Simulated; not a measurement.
# Nudged elastic band, with input and output: BNH₆O₂ (part 1 of 2)

The run: nudged elastic band of BNH₆O₂. Method and program: RKS B3LYP-D4/def2-SVP.

One setting was made poor on purpose. It belongs to a series of runs on one base structure; here: band between the two ends. Figures and captions count atoms from 1; the log counts them from 0 in places.

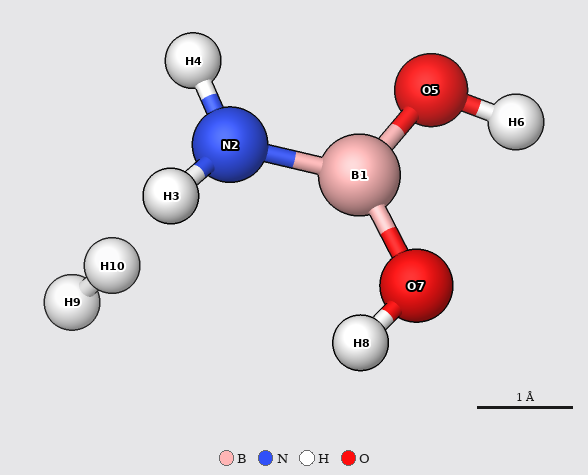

**Figure 1.** The input geometry (ball-and-stick view, seen at a tilt; atoms are numbered from 1 in the order of the input).

Input:
```yaml
crystal:
  periodic: [false, false, false]
  atoms:
    - { symbol: B, position_ang: [0.167369, -0.66951, 0.202947] }
    - { symbol: "N", position_ang: [0.005617, -0.196457, 1.532548] }
    - { symbol: H, position_ang: [-0.878223, -0.124023, 2.016856] }
    - { symbol: H, position_ang: [0.809524, -0.023358, 2.122315] }
    - { symbol: O, position_ang: [1.440922, -0.827128, -0.278998] }
    - { symbol: H, position_ang: [1.432091, -1.114514, -1.199304] }
    - { symbol: O, position_ang: [-0.886173, -0.96856, -0.633823] }
    - { symbol: H, position_ang: [-1.755137, -0.809105, -0.251139] }
    - { symbol: H, position_ang: [-0.524373, 3.11676, 1.13579] }
    - { symbol: H, position_ang: [-0.361313, 2.372794, 1.176806] }
basis:
  gaussian: { orbitals: def2-SVP }
hamiltonian:
  xc: b3lyp
  dispersion: d4
neb:
  order_check: false
  images: 9
  f_tol: 0.5
  max_iterations: 60
  final_atoms:
    - { symbol: B, position_ang: [0.08981504, 0.36012682, -0.44060763] }
    - { symbol: "N", position_ang: [-0.16169091, 0.32272024, 2.07321143] }
    - { symbol: H, position_ang: [-0.41631534, -0.40186833, 2.74696635] }
    - { symbol: H, position_ang: [0.74618746, 0.68829195, 2.36414773] }
    - { symbol: O, position_ang: [1.20320439, -0.43633426, -0.51687904] }
    - { symbol: H, position_ang: [1.01289848, -1.37458226, -0.63825506] }
    - { symbol: O, position_ang: [-1.18167772, -0.03732372, -0.76410156] }
    - { symbol: H, position_ang: [-1.28391353, -0.9905537, -0.87445036] }
    - { symbol: H, position_ang: [0.27577061, 1.5446871, -0.31819178] }
    - { symbol: H, position_ang: [-0.83397449, 1.08173517, 2.19215792] }
  initial_path:
    images:
      - { positions_ang: [[0.167369, -0.66951, 0.202947], [0.005617, -0.196457, 1.532548], [-0.878223, -0.124023, 2.016856], [0.809524, -0.023358, 2.122315], [1.440922, -0.827128, -0.278998], [1.432091, -1.114514, -1.199304], [-0.886173, -0.96856, -0.633823], [-1.755137, -0.809105, -0.251139], [-0.524373, 3.11676, 1.13579], [-0.361313, 2.372794, 1.176806]] }
      - { positions_ang: [[0.13555078, -0.54727611, 0.16464894], [-0.00033655, -0.13122964, 1.60640892], [-0.88572786, -0.11328552, 2.10131362], [0.81749, 0.06823175, 2.18169261], [1.40092669, -0.69218326, -0.35652313], [1.45019829, -1.11575857, -1.10367667], [-0.94900323, -0.79560953, -0.64972554], [-1.75046045, -0.83036562, -0.28734528], [-0.45063147, 2.77068802, 0.97605921], [-0.3177022, 2.14368748, 1.19114532]] }
      - { positions_ang: [[0.10373257, -0.42504222, 0.12635088], [-0.0062901, -0.06600228, 1.68026985], [-0.89323271, -0.10254804, 2.18577125], [0.82545599, 0.15982151, 2.24107022], [1.36093138, -0.55723853, -0.43404826], [1.46830558, -1.11700314, -1.00804935], [-1.01183345, -0.62265906, -0.66562809], [-1.74578391, -0.85162624, -0.32355155], [-0.37688993, 2.42461603, 0.81632842], [-0.2740914, 1.91458096, 1.20548464]] }
      - { positions_ang: [[0.07191435, -0.30280832, 0.08805282], [-0.01224366, -0.00077492, 1.75413077], [-0.90073757, -0.09181056, 2.27022887], [0.83342199, 0.25141126, 2.30044782], [1.32093607, -0.42229379, -0.51157339], [1.48641286, -1.11824771, -0.91242202], [-1.07466368, -0.44970859, -0.68153063], [-1.74110736, -0.87288686, -0.35975783], [-0.3031484, 2.07854405, 0.65659763], [-0.2304806, 1.68547444, 1.21982396]] }
      - { positions_ang: [[0.04009613, -0.18057443, 0.04975475], [-0.01819721, 0.06445244, 1.82799169], [-0.90824243, -0.08107309, 2.3546865], [0.84138798, 0.34300102, 2.35982543], [1.28094076, -0.28734905, -0.58909852], [1.50452015, -1.11949228, -0.81679469], [-1.13749391, -0.27675812, -0.69743318], [-1.73643082, -0.89414748, -0.3959641], [-0.22940686, 1.73247207, 0.49686684], [-0.18686981, 1.45636792, 1.23416329]] }
      - { positions_ang: [[0.00827791, -0.05834054, 0.01145669], [-0.02415076, 0.1296798, 1.90185261], [-0.91574728, -0.07033561, 2.43914412], [0.84935398, 0.43459077, 2.41920304], [1.24094545, -0.15240431, -0.66662365], [1.52262744, -1.12073685, -0.72116737], [-1.20032413, -0.10380765, -0.71333572], [-1.73175427, -0.9154081, -0.43217038], [-0.15566533, 1.38640008, 0.33713604], [-0.14325901, 1.2272614, 1.24850261]] }
      - { positions_ang: [[0.02458534, 0.02535293, -0.07895617], [-0.05165879, 0.16828789, 1.93612438], [-0.8158609, -0.13664215, 2.50070857], [0.82872067, 0.485331, 2.40819198], [1.23339724, -0.2091903, -0.63667473], [1.42068165, -1.17150593, -0.70458491], [-1.19659485, -0.09051086, -0.72348889], [-1.64218612, -0.93043722, -0.52062637], [-0.06937814, 1.41805749, 0.20607048], [-0.2814021, 1.19815615, 1.43723367]] }
      - { positions_ang: [[0.04089276, 0.1090464, -0.16936903], [-0.07916682, 0.20689598, 1.97039614], [-0.71597451, -0.2029487, 2.56227301], [0.80808737, 0.53607124, 2.39718091], [1.22584903, -0.26597629, -0.60672581], [1.31873586, -1.22227501, -0.68800245], [-1.19286557, -0.07721408, -0.73364205], [-1.55261797, -0.94546634, -0.60908237], [0.01690905, 1.44971489, 0.07500491], [-0.4195452, 1.16905091, 1.62596473]] }
      - { positions_ang: [[0.05720019, 0.19273987, -0.2597819], [-0.10667485, 0.24550406, 2.0046679], [-0.61608812, -0.26925524, 2.62383746], [0.78745406, 0.58681148, 2.38616985], [1.21830081, -0.32276228, -0.57677688], [1.21679007, -1.27304409, -0.67141998], [-1.18913628, -0.06391729, -0.74379522], [-1.46304982, -0.96049546, -0.69753836], [0.10319624, 1.48137229, -0.05606065], [-0.5576883, 1.13994566, 1.81469579]] }
      - { positions_ang: [[0.07350761, 0.27643334, -0.35019476], [-0.13418288, 0.28411215, 2.03893967], [-0.51620173, -0.33556179, 2.6854019], [0.76682076, 0.63755171, 2.37515879], [1.2107526, -0.37954827, -0.54682796], [1.11484428, -1.32381318, -0.65483752], [-1.185407, -0.0506205, -0.75394839], [-1.37348168, -0.97552458, -0.78599436], [0.18948342, 1.51302969, -0.18712622], [-0.69583139, 1.11084042, 2.00342685]] }
      - { positions_ang: [[0.08981504, 0.36012682, -0.44060763], [-0.16169091, 0.32272024, 2.07321143], [-0.41631534, -0.40186833, 2.74696635], [0.74618746, 0.68829195, 2.36414773], [1.20320439, -0.43633426, -0.51687904], [1.01289848, -1.37458226, -0.63825506], [-1.18167772, -0.03732372, -0.76410156], [-1.28391353, -0.9905537, -0.87445036], [0.27577061, 1.5446871, -0.31819178], [-0.83397449, 1.08173517, 2.19215792]] }
```

Hardware: 2 threads of Arm Neoverse V1, 24 GiB of memory available, shared host.

Launched with:
```bash
dft run input.yaml --threads 2 --pin off --max-ram 3072MiB --backend cpu --events-out ev --progress --plain --runs-dir out
```

The program's output:
```
Engine: dft, aarch64-unknown-linux-gnu
Functional definition: B3LYP
  parameter a0 = 0.2
  parameter ax = 0.72
  parameter ac = 0.81
  exchange = (1 - a0 - ax)*slater_x + ax*b88_x + a0*exact_x
  correlation = (1 - ac)*vwn_rpa_c + ac*lyp_c
930 factors; integrals over basis functions are off by at most 3.8e-4 eV
mean field evaluation 1: about -6346.2028 eV, gradient 7.7e1 eV
mean field evaluation 2: about -6336.4207 eV, gradient 1.0e2 eV
mean field evaluation 4: about -6356.8936 eV, gradient 2.7e0 eV
mean field evaluation 8: about -6356.9443 eV, gradient 5.7e-2 eV
mean field -6356.94431323 eV, -233.6133946198 hartree, gradient 2.6e-5 eV, S^2 0.000000; 0 other end points of the search recorded, 0 dependent functions left out
the calculation of the forces begins
reference -6356.94454458 eV, -233.6134031214 hartree; 17, 17 occupied and 69, 69 virtual orbitals, 930 factors
931 factors; integrals over basis functions are off by at most 1.1e-3 eV
mean field evaluation 16: about -6345.1780 eV, gradient 7.8e1 eV
mean field -6356.15707853 eV, -233.5844642779 hartree, gradient 1.3e-5 eV, S^2 0.000000; 0 other end points of the search recorded, 0 dependent functions left out
[... from here on the field's lines of each further geometry are left out, up to the last ...]
NEB iter   1: max|band force component| = 1.140e1 eV/Å  barrier→ = 4.3049 eV  barrier← = 3.5161 eV  Δτ_max = 0.2000 Å  (277 SCF iters)
NEB iter   2: max|band force component| = 2.352e0 eV/Å  barrier→ = 3.0320 eV  barrier← = 2.2433 eV  Δτ_max = 0.2000 Å  (266 SCF iters)
NEB iter   3: max|band force component| = 3.172e0 eV/Å  barrier→ = 2.8889 eV  barrier← = 2.1002 eV  Δτ_max = 0.1011 Å  (261 SCF iters)
NEB iter   4: max|band force component| = 1.283e0 eV/Å  barrier→ = 2.5346 eV  barrier← = 1.7459 eV  Δτ_max = 0.1978 Å  (258 SCF iters)
NEB iter   5: max|band force component| = 7.375e-1 eV/Å  barrier→ = 2.3349 eV  barrier← = 1.5461 eV  Δτ_max = 0.1281 Å  (259 SCF iters)
NEB iter   6: max|band force component| = 7.110e-1 eV/Å  barrier→ = 2.3388 eV  barrier← = 1.5501 eV  Δτ_max = 0.1366 Å  (256 SCF iters)
NEB iter   7: max|band force component| = 5.870e-1 eV/Å  barrier→ = 2.3313 eV  barrier← = 1.5425 eV  Δτ_max = 0.2000 Å  (255 SCF iters)
NEB iter   8: max|band force component| = 1.585e0 eV/Å  barrier→ = 2.1467 eV  barrier← = 1.3580 eV  Δτ_max = 0.0851 Å  (263 SCF iters)
NEB iter   9: max|band force component| = 8.317e-1 eV/Å  barrier→ = 1.9975 eV  barrier← = 1.2087 eV  Δτ_max = 0.0981 Å  (246 SCF iters)
NEB iter  10: max|band force component| = 1.507e0 eV/Å  barrier→ = 1.9031 eV  barrier← = 1.1143 eV  CI = image 5  Δτ_max = 0.2000 Å  (253 SCF iters)
NEB iter  11: max|band force component| = 1.304e0 eV/Å  barrier→ = 2.3836 eV  barrier← = 1.5948 eV  CI = image 5  Δτ_max = 0.0989 Å  (250 SCF iters)
NEB iter  12: max|band force component| = 7.150e-1 eV/Å  barrier→ = 2.3123 eV  barrier← = 1.5235 eV  CI = image 5  Δτ_max = 0.0659 Å  (251 SCF iters)
the calculation of the forces begins
reference -6356.15102327 eV, -233.5842417514 hartree; 17, 17 occupied and 69, 69 virtual orbitals, 930 factors
930 factors; integrals over basis functions are off by at most 1.2e-3 eV
mean field evaluation 1056: about -6354.6058 eV, gradient 1.6e-1 eV
mean field -6354.64217029 eV, -233.5287924270 hartree, gradient 7.4e-6 eV, S^2 0.000000; 1 other end points of the search recorded, 0 dependent functions left out
the calculation of the forces begins
reference -6354.64239189 eV, -233.5288005707 hartree; 17, 17 occupied and 69, 69 virtual orbitals, 930 factors
NEB iter  13: max|band force component| = 2.668e-1 eV/Å  barrier→ = 2.2739 eV  barrier← = 1.4851 eV  CI = image 5  Δτ_max = 0.0000 Å  (478 SCF iters)
```

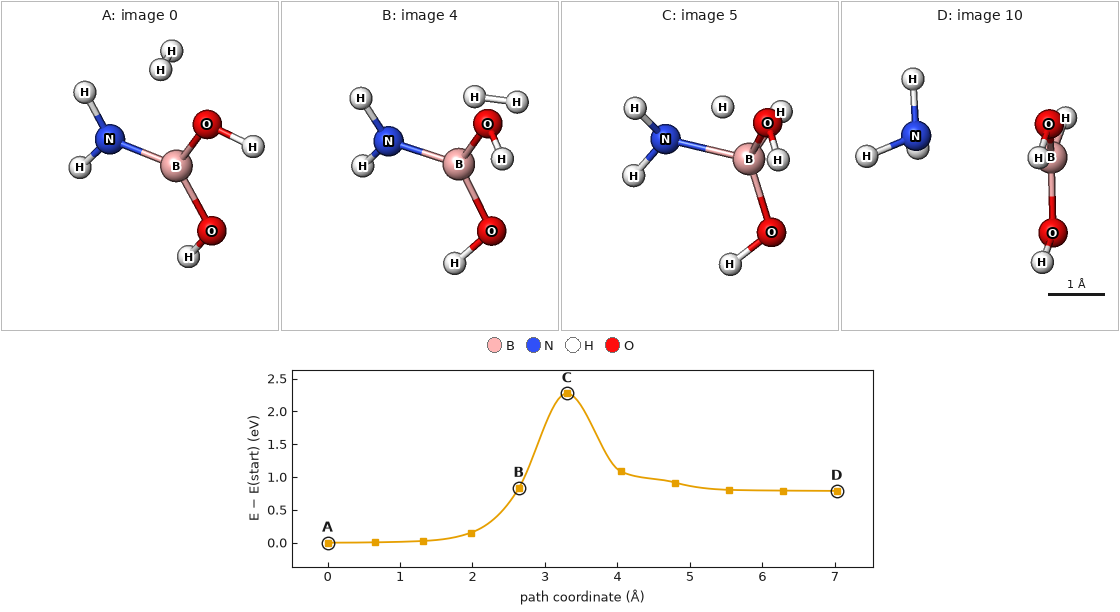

**Figure 2.** Images of the last band (counted from 0; ball-and-stick, seen at a tilt) above the energy along the path; the line is a cubic interpolation that uses the forces. The highest image is number 5, 2.274 eV above the start and 1.485 eV above the end (the climbing image); the end lies 0.789 eV above the start. The path is 7.03 Å long. The band converged in 13 iterations.

The B3LYP-D4/def2-SVP path search behind this (10 atoms in its input) took 3.6 min of wall time on 2 threads of Arm Neoverse V1. The machine was shared, so the time is rough. The program was a development build.
